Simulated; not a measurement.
# RbLiH2O2: complex band structure, part 2 of 3

A new crystal, RbLiH2O2: structure, gap and complex bands. It is built by putting Rb for part of the Li in the LiHO structure of space group Aem2, with the volume rescaled by atomic radii. The parent structure comes from the Materials Project.

PBE DFT, plane waves, PAW files (the session's first sound run).

So far. Step 2 (Relaxing the new crystal): The largest force component on a free atom ends at 0.020 eV/Å.

The structure was built from a prototype and need not be the compound's stable phase.

### 3. The bulk crystal and its band edges

The energy window and the wavevectors of the next steps follow from the band edges, so these are searched first, off the mesh as well.

input.yaml

```yaml
crystal:
  lattice:
    - [5.2716422929, 0.6874283521, 0.0]
    - [0.3964283347, 3.5857191339, 3.6030464763]
    - [-0.3964283347, -3.5857191339, 3.6030464763]
  atoms:
    - { symbol: Li, position: [0.5, 0.5584924055, 0.5584924055] }
    - { symbol: Rb, position: [0.5, 0.9910553982, 0.9910553982] }
    - { symbol: H, position: [0.118227946, 0.5254749148, 0.7809489319] }
    - { symbol: H, position: [0.881772054, 0.7809489319, 0.5254749148] }
    - { symbol: O, position: [0.3032900221, 0.5208419183, 0.8009004514] }
    - { symbol: O, position: [0.6967099779, 0.8009004514, 0.5208419183] }
kpoints:
  mp_grid: { grid: [6, 6, 6] }
  band_path: { path: [VBM, CBM], npoints: 30 }
scf:
  occupations: { method: fixed }
hamiltonian:
  xc: pbe
output:
  eigenvalues: true
  write_potential: true
  write_density: true
  volumetric_format: npy
```

The run is started by

```
> dft run input.yaml --threads 2 --pin off --max-ram 4096MiB --backend cpu --events-out ev --progress --plain --runs-dir out
```

Numbers of over 12 decimals in the logs are rounded to 6 here.

What it wrote:

```text
[...]
Crystal: 6 atoms, lattice volume = 134.250 Å³
Basis set: ecut = 420 eV, 2613 PW (Γ)
Bands: 19, of which v1, the nominal top of the filled ones, is band 13 counted from 1 (12 counted from 0)
Symmetry: 2 space group operations
[...]
k-points: 68 of 216 (time reversal used)
[...]
SCF iter   1: F=—  HF=-4641.427409 eV  |F-HF|=—  |Δ(HF+E_count)|=         —  Δρ=1.73e-3  dr2=4.45e-3  ethr=1.77e-3  ⟨swp⟩=4.9  Hψ=6092  notcnv=0  defer=266
[...]
SCF iter   6: F=-4641.427291 eV  HF=-4641.427291 eV  |F-HF|=5.20e-8  |Δ(HF+E_count)|=   1.30e-6  Δρ=4.65e-6  dr2=3.90e-8  ethr=3.85e-10  ⟨swp⟩=9.0  Hψ=7706  notcnv=0
SCF 1 converged in 6 iterations: F = -4641.427291 eV  dr2 = 3.90e-8
[...]
NSCF: frozen V_eff on 68 k-points
[...]
WARN: The input density's exchange-correlation potential varies sharply where the density is thin. Do not read a vacuum level from v_tot or v_xc, or from such a field of the output density. On a cell that repeats whose density bears no net charge and no dipole along the vacuum's axis use v_es (v_loc + v_h of the components); under efield.dipole_correction with no amplitude use v_es + v_field, which holds any external [...]
SCF converged after 6 iterations
Free energy (F): -4641.427291 eV
[...]
Internal energy: -4641.427291 eV  (E = F + TS)
E sigma→0 (E₀):  -4641.427291 eV
Fermi energy:    -0.932744 eV
[...]
--- Band table (eV; the first three rows and the last of 68) ---
  k-point 0: bands = [... 9 lower, -1.4052, -1.3103, -1.1523, -0.9327, 2.0609, 5.9105, 5.9817, 7.1334, ... 2 higher]
  k-point 1: bands = [... 9 lower, -1.4053, -1.3359, -1.1611, -0.9729, 2.3201, 5.4817, 5.9896, 7.0237, ... 2 higher]
  k-point 2: bands = [... 9 lower, -1.4575, -1.3357, -1.1659, -1.0443, 2.9735, 4.7019, 5.8908, 6.7479, ... 2 higher]
  k-point 67: bands = [... 9 lower, -1.4417, -1.2810, -1.2176, -1.1061, 5.0503, 5.1269, 5.6867, 5.9966, ... 2 higher]
```

The job ended after 20 s (2 threads of Arm Neoverse V2, shared host; peak memory 0.41 GiB; 39 s of CPU time).

This step gave:

* free energy: -4641.4273 eV
* Fermi energy: -0.9327 eV
* gap on the k-mesh: 2.994 eV
* gap on path: 2.994 eV, by band count; negative where bands overlap
* direct gap on path: 2.994 eV
* edge places on path: 0.002422, 0.009083 1/A along the path

Electronic bands along the path, in eV, zero at the Fermi level (highest filled level under fixed occupations); v1 is the highest filled band, c1 the lowest empty one:

| point | v4 | v3 | v2 | v1 | c1 | c2 | c3 |
| --- | --- | --- | --- | --- | --- | --- | --- |
| VBM | -0.47 | -0.38 | -0.22 | 0.00 | 2.99 | 6.84 | 6.91 |
| CBM | -0.47 | -0.38 | -0.22 | 0.00 | 2.99 | 6.84 | 6.91 |

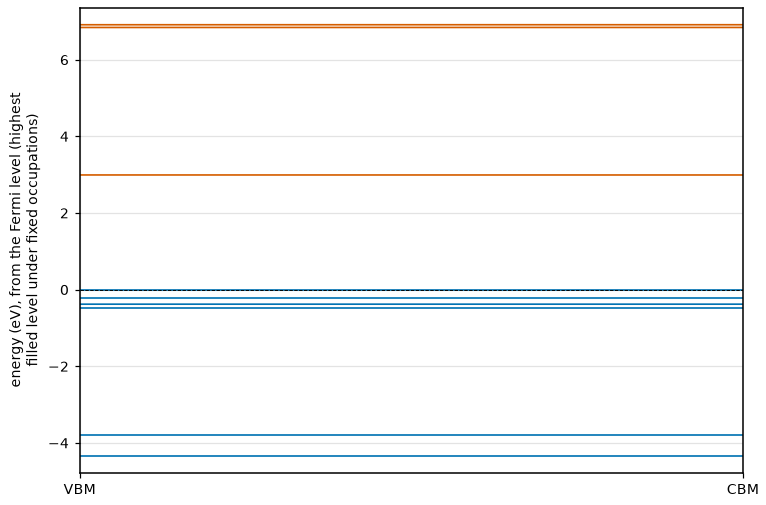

Electronic bands along the path; lines of filled and empty bands in two colours.

The searched edges give 2.99 eV, as on the mesh.

### 4. Decaying states in the gap, plane (001)

This step: PBE DFT, plane waves, PAW files; complex bands by layer matching along the plane's normal.

The same crystal is laid in a cell whose first two vectors span the (001) plane (indices of the standard conventional cell, whose axes can be ordered otherwise than in the bulk input). At fixed energy and wavevector in the plane the solver finds all kz, real and complex. A few wavevectors are listed, (0, 0) and (0.5, 0) in units of the plane's reciprocal vectors; the slowest state needn't be among them.

input.yaml

```yaml
crystal:
  lattice:
    - [5.09867444, 0.0, 0.0]
    - [-0.006392489, 5.098670432, 0.0]
    - [0.893321083, -0.892201778, 5.164176956]
  atoms:
    - { symbol: Li, position: [0.5584924055, 0.5584924055, 0.5] }
    - { symbol: Rb, position: [0.9910553982, 0.9910553982, 0.5] }
    - { symbol: H, position: [0.5254749148, 0.7809489319, 0.118227946] }
    - { symbol: H, position: [0.7809489319, 0.5254749148, 0.881772054] }
    - { symbol: O, position: [0.5208419183, 0.8009004514, 0.3032900221] }
    - { symbol: O, position: [0.8009004514, 0.5208419183, 0.6967099779] }
kpoints:
  mp_grid: { grid: [6, 6, 6] }
scf:
  occupations: { method: fixed }
hamiltonian:
  xc: pbe
output:
  eigenvalues: true
  transmission:
    leads: [[0, 0]]
    kpoints: [[0.0, 0.0], [0.5, 0.0]]
    e_range: [-1.0, 3.99]
    de: 0.1
```

What it wrote:

```text
[...]
Crystal: 6 atoms, lattice volume = 134.250 Å³
Basis set: ecut = 420 eV, 2613 PW (Γ)
Bands: 19, of which v1, the nominal top of the filled ones, is band 13 counted from 1 (12 counted from 0)
Symmetry: 2 space group operations
[...]
k-points: 68 of 216 (time reversal used)
[...]
SCF iter   1: F=—  HF=-4641.427188 eV  |F-HF|=—  |Δ(HF+E_count)|=         —  Δρ=1.73e-3  dr2=4.45e-3  ethr=1.77e-3  ⟨swp⟩=4.9  Hψ=6092  notcnv=0  defer=266
[...]
SCF iter   6: F=-4641.427295 eV  HF=-4641.427295 eV  |F-HF|=4.42e-8  |Δ(HF+E_count)|=   1.08e-6  Δρ=3.96e-6  dr2=3.19e-8  ethr=3.85e-10  ⟨swp⟩=9.0  Hψ=7667  notcnv=0
SCF 1 converged in 6 iterations: F = -4641.427295 eV  dr2 = 3.19e-8
[...]
transmission: 9 of 18 steps passed
transmission: 18 of 18 steps passed
SCF converged after 6 iterations
Free energy (F): -4641.427295 eV
[...]
Internal energy: -4641.427295 eV  (E = F + TS)
E sigma→0 (E₀):  -4641.427295 eV
Fermi energy:    -0.932724 eV
[...]
--- Band table (eV; the first three rows and the last of 68) ---
  k-point 0: bands = [... 9 lower, -1.4051, -1.3103, -1.1523, -0.9327, 2.0609, 5.9105, 5.9817, 7.1334, ... 2 higher]
  k-point 1: bands = [... 9 lower, -1.4452, -1.2707, -1.1221, -0.9457, 2.2936, 5.4625, 6.4171, 7.0903, ... 2 higher]
  k-point 2: bands = [... 9 lower, -1.4970, -1.1987, -1.0698, -0.9847, 2.9237, 4.7821, 6.8299, 7.0836, ... 2 higher]
  k-point 67: bands = [... 9 lower, -1.4417, -1.2810, -1.2175, -1.1061, 5.0503, 5.1269, 5.6868, 5.9966, ... 2 higher]
--- Transmission ---
  basis      : 225 plane waves across, 9 finite elements along
  points     : 2, as listed
  energies   : 50 from -1.000000 to 3.900000 eV about the Fermi level, 0.100000 eV apart; the leads are filled to 1.496801 eV, and channels, transmission and decay are at 1.500000 eV
  crystal 0  : H2O2Li1Rb1, at the sites [0, 0], period 5.1642 Å: whole cells are its period
    offset         : up to 0.0000 Å between an atom of the period and one for which it stands
    channels       : 0.000000e0 a spin
    conductance    : none, the energies end too early or step too widely for 300 K: set another output.transmission.e_range or a lower de, or, where they end at an eighth of basis.ecutwfc, a higher one
    slowest decay  : 0.4695 /Å at (0.0000, 0.0000)
```

Wall time 37 s (2 threads); peak memory 0.62 GiB; 58 s of CPU time.

Numbers from this step:

```yaml
level_to_which_the_leads_are_filled: 1.497 eV from the Fermi level
decay_constant_at_the_filling_level_zone_centre: 0.4695 Å⁻¹
decay_constant_at_the_filling_level_slowest_listed_point: 0.4695 Å⁻¹
```

K parallel (0, 0); values up to 1.5 1/Å, a degenerate pair printed once or twice; energies at which all values exceed this have no row. The Im kz of the slowest decaying states by energy, zero at the highest filled level on the SCF mesh:

| energy (eV) | decay 1 (Å⁻¹) | decay 2 (Å⁻¹) | decay 3 (Å⁻¹) | decay 4 (Å⁻¹) |
| --- | --- | --- | --- | --- |
| -1.000 | 0.740 | 0.779 | 0.832 | 1.13 |
| -0.500 | 0.460 | 0.698 | 1.13 | 1.22 |
| 0.000 | 0.0497 | 0.391 | 0.587 | 1.12 |
| 0.500 | 0.568 | 0.708 | 0.732 | 1.10 |
| 1.000 | 0.527 | 0.835 | 0.852 | 1.06 |
| 1.500 | 0.470 | 0.890 | 0.976 | 1.01 |
| 2.000 | 0.393 | 0.917 | 0.967 | 0.990 |
| 2.500 | 0.284 | 0.922 | 0.923 | 1.00 |
| 3.000 | 0.880 | 0.912 | 1.02 | 1.25 |
| 3.500 | 0.836 | 0.895 | 1.03 | 1.21 |

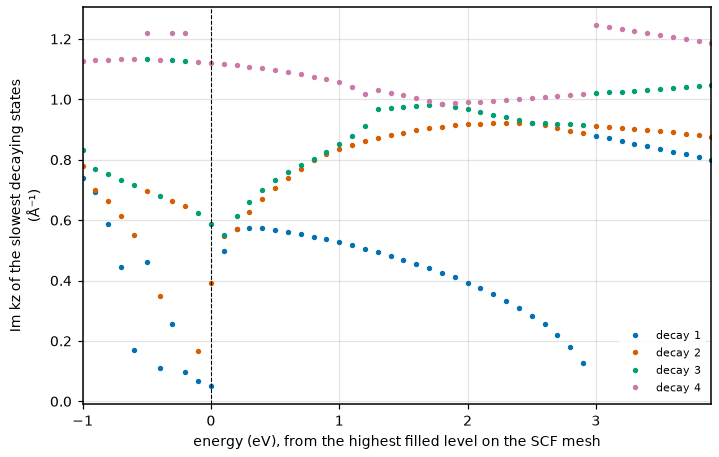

Im kz of the slowest decaying states, plotted against energy.

K parallel (0.5, 0); values up to 1.5 1/Å, a degenerate pair printed once or twice; energies at which all values exceed this have no row. The Im kz of the slowest decaying states by energy, zero at the highest filled level on the SCF mesh:

| energy (eV) | decay 1 (Å⁻¹) | decay 2 (Å⁻¹) | decay 3 (Å⁻¹) | decay 4 (Å⁻¹) |
| --- | --- | --- | --- | --- |
| -1.000 | 0.578 | 0.694 | 0.914 | 1.04 |
| -0.500 | 0.344 | 0.426 | 1.04 | 1.15 |
| 0.000 | 0.371 | 0.725 | 1.03 | 1.13 |
| 0.500 | 0.744 | 0.786 | 1.03 | 1.14 |
| 1.000 | 0.877 | 0.902 | 0.923 | 1.10 |
| 1.500 | 0.855 | 0.913 | 1.05 | 1.23 |
| 2.000 | 0.788 | 0.948 | 1.08 | 1.22 |
| 2.500 | 0.717 | 0.987 | 1.09 | 1.18 |
| 3.000 | 0.639 | 1.01 | 1.07 | 1.11 |
| 3.500 | 0.548 | 0.984 | 0.998 | 1.14 |

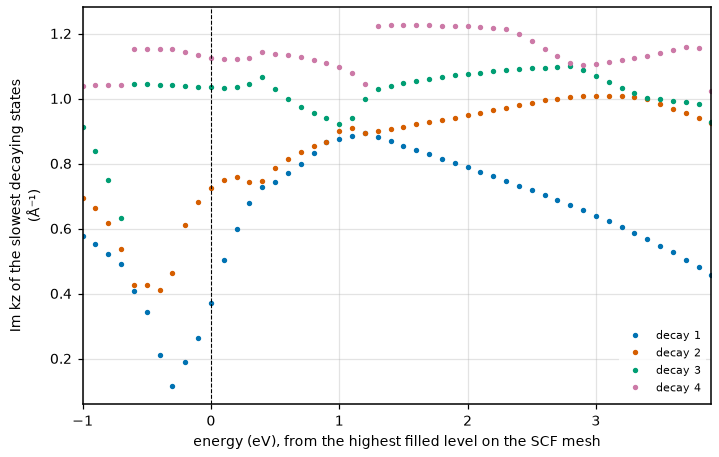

Im kz of the slowest decaying states against energy.

At the listed wavevectors the last open channel is at -0.10 eV and the next at +3.00 eV on the grid. At +1.50 eV, the grid energy nearest the filling level (the middle of the gap on the SCF mesh), the slowest state at the listed wavevectors decays with κ = 0.469 Å⁻¹, its amplitude falling by e over 2.1 Å. Through 1 nm of this crystal that state's transmission falls by exp(−2 × 0.469 Å⁻¹ × 10 Å) = 8.4e-5.

### 5. Complex bands, plane (100)

The same for the (100) plane, at (0, 0) and (0.5, 0), to see how the decay depends on direction.

input.yaml, the sections that differ from step 4:

```yaml
crystal:
  lattice:
    - [7.206092953, 0.0, 0.0]
    - [0.0, 5.31627409, 0.0]
    - [3.603046476, 0.856756686, 3.504355164]
  atoms:
    - { symbol: Li, position: [0.5584924055, 0.5, 0.0] }
    - { symbol: Rb, position: [0.9910553982, 0.5, 0.0] }
    - { symbol: H, position: [0.7809489319, 0.118227946, 0.7445259829] }
    - { symbol: H, position: [0.5254749148, 0.881772054, 0.2554740171] }
    - { symbol: O, position: [0.8009004514, 0.3032900221, 0.7199414669] }
    - { symbol: O, position: [0.5208419183, 0.6967099779, 0.2800585331] }
# kpoints, scf, hamiltonian, output: as in step 4
```

What it wrote:

```text
[...]
Crystal: 6 atoms, lattice volume = 134.250 Å³
Basis set: ecut = 420 eV, 2613 PW (Γ)
Bands: 19, of which v1, the nominal top of the filled ones, is band 13 counted from 1 (12 counted from 0)
Symmetry: 2 space group operations
[...]
k-points: 68 of 216 (time reversal used)
[...]
SCF iter   1: F=—  HF=-4641.427343 eV  |F-HF|=—  |Δ(HF+E_count)|=         —  Δρ=1.73e-3  dr2=4.45e-3  ethr=1.77e-3  ⟨swp⟩=4.9  Hψ=6092  notcnv=0  defer=266
[...]
SCF iter   6: F=-4641.427334 eV  HF=-4641.427334 eV  |F-HF|=4.92e-8  |Δ(HF+E_count)|=   1.25e-6  Δρ=4.57e-6  dr2=3.74e-8  ethr=3.85e-10  ⟨swp⟩=9.0  Hψ=7690  notcnv=0
SCF 1 converged in 6 iterations: F = -4641.427334 eV  dr2 = 3.74e-8
[...]
transmission: 6 of 12 steps passed
transmission: 12 of 12 steps passed
SCF converged after 6 iterations
Free energy (F): -4641.427334 eV
[...]
Internal energy: -4641.427334 eV  (E = F + TS)
E sigma→0 (E₀):  -4641.427334 eV
Fermi energy:    -0.932771 eV
[...]
--- Band table (eV; the first three rows and the last of 68) ---
  k-point 0: bands = [... 9 lower, -1.4052, -1.3103, -1.1524, -0.9328, 2.0605, 5.9101, 5.9816, 7.1334, ... 2 higher]
  k-point 1: bands = [... 9 lower, -1.4249, -1.2821, -1.1684, -1.0588, 2.5544, 5.3644, 5.7888, 6.9231, ... 2 higher]
  k-point 2: bands = [... 9 lower, -1.4447, -1.3939, -1.2419, -1.0366, 3.6240, 4.9376, 5.3069, 6.2131, ... 2 higher]
  k-point 67: bands = [... 9 lower, -1.4856, -1.2944, -1.1066, -1.0246, 4.1376, 4.7653, 5.6261, 6.4144, ... 2 higher]
--- Transmission ---
  basis      : 329 plane waves across, 6 finite elements along
  points     : 2, as listed
[...]
crystal 0  : O2H2Li1Rb1, at the sites [0, 0], period 3.5044 Å: whole cells are its period
[...]
channels       : 0.000000e0 a spin
[...]
slowest decay  : 0.4084 /Å at (0.0000, 0.0000)
```

It took 67 s on 2 threads; peak memory 0.86 GiB; 1.9 min of CPU time.

Numbers from this step:

* Fermi energy: -0.9328 eV
* gap on the k-mesh: 2.993 eV
* decay constant at the filling level, zone centre: 0.4084 Å⁻¹
* decay constant at the filling level, slowest listed point: 0.4084 Å⁻¹

K parallel (0, 0); values up to 1.5 1/Å, a degenerate pair printed once or twice; energies at which all values exceed this have no row. Im kz of the slowest decaying states against energy, zero at the highest filled level on the SCF mesh:

| energy (eV) | decay 1 (Å⁻¹) | decay 2 (Å⁻¹) | decay 3 (Å⁻¹) | decay 4 (Å⁻¹) |
| --- | --- | --- | --- | --- |
| -1.000 | 0.596 | 0.721 | 0.768 | 0.774 |
| -0.500 | 0.223 | 0.483 | 0.497 | 0.625 |
| 0.000 | 0.0238 | 0.249 | 0.662 | 0.769 |
| 0.500 | 0.375 | 0.662 | 0.825 | 0.894 |
| 1.000 | 0.420 | 0.795 | 0.845 | 0.930 |
| 1.500 | 0.408 | 0.841 | 0.870 | 0.916 |
| 2.000 | 0.360 | 0.828 | 0.902 | 0.905 |
| 2.500 | 0.270 | 0.810 | 0.890 | 0.914 |
| 3.000 | 0.788 | 0.881 | 0.906 | 0.909 |
| 3.500 | 0.762 | 0.849 | 0.877 | 0.886 |

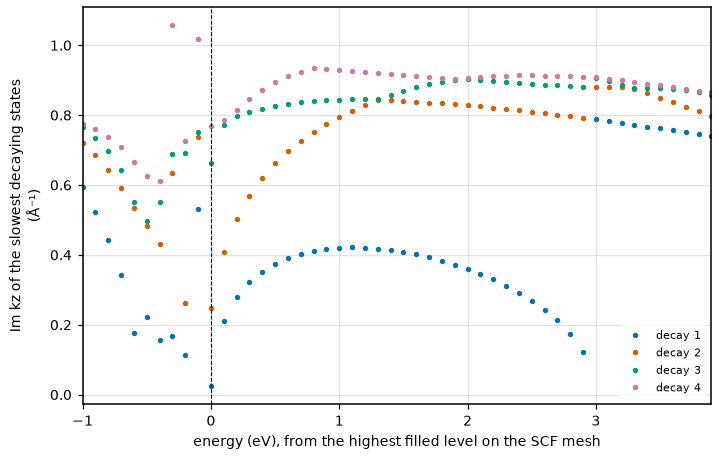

Im kz of the slowest decaying states, plotted against energy.

K parallel (0.5, 0); values up to 1.5 1/Å, a degenerate pair printed once or twice; energies at which all values exceed this have no row. Im kz of the slowest decaying states against energy, zero at the highest filled level on the SCF mesh:

| energy (eV) | decay 1 (Å⁻¹) | decay 2 (Å⁻¹) | decay 3 (Å⁻¹) | decay 4 (Å⁻¹) |
| --- | --- | --- | --- | --- |
| -1.000 | 0.622 | 0.761 | 1.22 | 1.39 |
| -0.500 | 0.246 | 0.847 | 1.23 | 1.33 |
| 0.000 | 0.129 | 0.516 | 0.925 | 1.25 |
| 0.500 | 0.491 | 0.753 | 0.986 | 1.17 |
| 1.000 | 0.576 | 0.857 | 1.02 | 1.11 |
| 1.500 | 0.594 | 0.916 | 0.958 | 1.11 |
| 2.000 | 0.574 | 0.909 | 1.12 | 1.20 |
| 2.500 | 0.526 | 0.875 | 1.13 | 1.17 |
| 3.000 | 0.450 | 0.837 | 1.13 | 1.15 |
| 3.500 | 0.333 | 0.797 | 1.07 | 1.16 |

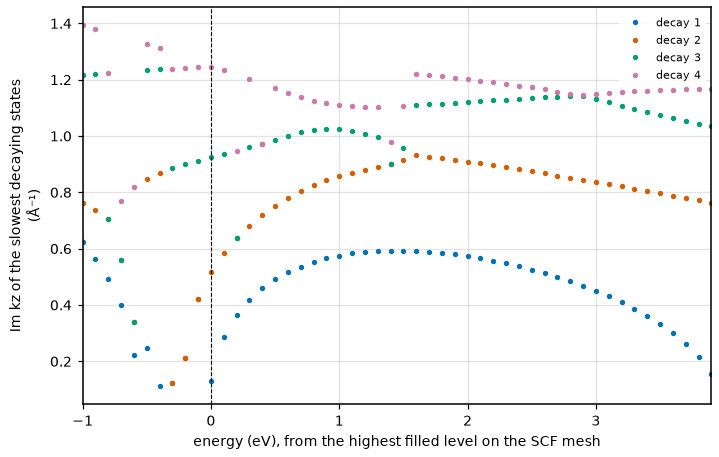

Im kz of the slowest decaying states, plotted against energy.

At the listed wavevectors the last open channel is at -0.10 eV and the next at +3.00 eV on the grid. At +1.50 eV, the grid energy nearest the filling level (the middle of the gap on the SCF mesh), the slowest state at the listed wavevectors decays with κ = 0.408 Å⁻¹, its amplitude falling by e over 2.4 Å; the first such run, plane (001), gave 0.469 Å⁻¹.

### 6. Band edges at another level, cutoff 1240 eV

This step: PBE DFT, plane waves, norm-conserving files.

The edges again with norm-conserving files, at the same atoms. Against that run the cutoff is 1240 eV against 420.

input.yaml

```yaml
crystal:
  lattice:
    - [5.2716422929, 0.6874283521, 0.0]
    - [0.3964283347, 3.5857191339, 3.6030464763]
    - [-0.3964283347, -3.5857191339, 3.6030464763]
  atoms:
    - { symbol: Li, position: [0.5, 0.5584924055, 0.5584924055] }
    - { symbol: Rb, position: [0.5, 0.9910553982, 0.9910553982] }
    - { symbol: H, position: [0.118227946, 0.5254749148, 0.7809489319] }
    - { symbol: H, position: [0.881772054, 0.7809489319, 0.5254749148] }
    - { symbol: O, position: [0.3032900221, 0.5208419183, 0.8009004514] }
    - { symbol: O, position: [0.6967099779, 0.8009004514, 0.5208419183] }
kpoints:
  mp_grid: { grid: [6, 6, 6] }
  band_path: { path: [VBM, CBM], npoints: 30 }
scf:
  occupations: { method: fixed }
hamiltonian:
  xc: pbe
  pseudopotentials: { kind: nc }
output:
  eigenvalues: true
```

What it wrote:

```text
[...]
Crystal: 6 atoms, lattice volume = 134.250 Å³
Basis set: ecut = 1240 eV, 13329 PW (Γ)
Bands: 19, of which v1, the nominal top of the filled ones, is band 13 counted from 1 (12 counted from 0)
Symmetry: 2 space group operations
[...]
k-points: 68 of 216 (time reversal used)
[...]
SCF iter   1: F=—  HF=-1896.254220 eV  |F-HF|=—  |Δ(HF+E_count)|=         —  Δρ=4.78e-2  dr2=4.66e0  ethr=3.10e-3  ⟨swp⟩=6.1  Hψ=6810  notcnv=0  defer=212
[...]
SCF iter   9: F=-1894.477570 eV  HF=-1894.477570 eV  |F-HF|=8.96e-9  |Δ(HF+E_count)|=   2.77e-7  Δρ=1.73e-6  dr2=3.94e-9  ethr=3.85e-10  ⟨swp⟩=14.5  Hψ=9381  notcnv=0
SCF 1 converged in 9 iterations: F = -1894.477570 eV  dr2 = 3.94e-9
[...]
SCF converged after 9 iterations
Free energy (F): -1894.477570 eV
[...]
Internal energy: -1894.477570 eV  (E = F + TS)
E sigma→0 (E₀):  -1894.477570 eV
Fermi energy:    -0.922456 eV
[...]
--- Band table (eV; the first three rows and the last of 68) ---
  k-point 0: bands = [... 9 lower, -1.3946, -1.3009, -1.1429, -0.9225, 2.0673, 5.9159, 5.9925, 7.1436, ... 2 higher]
  k-point 1: bands = [... 9 lower, -1.3947, -1.3263, -1.1516, -0.9624, 2.3264, 5.4890, 5.9974, 7.0305, ... 2 higher]
  k-point 2: bands = [... 9 lower, -1.4477, -1.3256, -1.1556, -1.0339, 2.9796, 4.7081, 5.8981, 6.7554, ... 2 higher]
  k-point 67: bands = [... 9 lower, -1.4318, -1.2712, -1.2074, -1.0966, 5.0582, 5.1356, 5.6957, 6.0019, ... 2 higher]
```

Elapsed: 92 s, on 2 threads; peak memory 0.9 GiB; 3.1 min of CPU time.

Numbers from this step:

* free energy: -1894.4776 eV
* Fermi energy: -0.9225 eV
* gap on the k-mesh: 2.990 eV
* gap on path: 2.990 eV, by band count; negative where bands overlap
* direct gap on path: 2.990 eV
* edge places on path: 0, 0 1/A along the path

Levels at VBM (eV): -4.32, -3.79, -0.47, -0.38, -0.22, 0.00, 2.99, 6.84, 6.92.

The searched edges give 2.99 eV, as on the mesh.

(Continued in part 3 of 3.)

[Logs are printed without paths, hosts, clocks, repeated set-up lines and the standing remarks that a program may print on its own settings, such as how far it seeks lower states.]

[Hosts, paths, dates, database ids (printed as entryN), source tags and the programs' standing remarks are cut or masked in the printed files.]

[New means built here by substitution; the compound itself may be known and measured.]
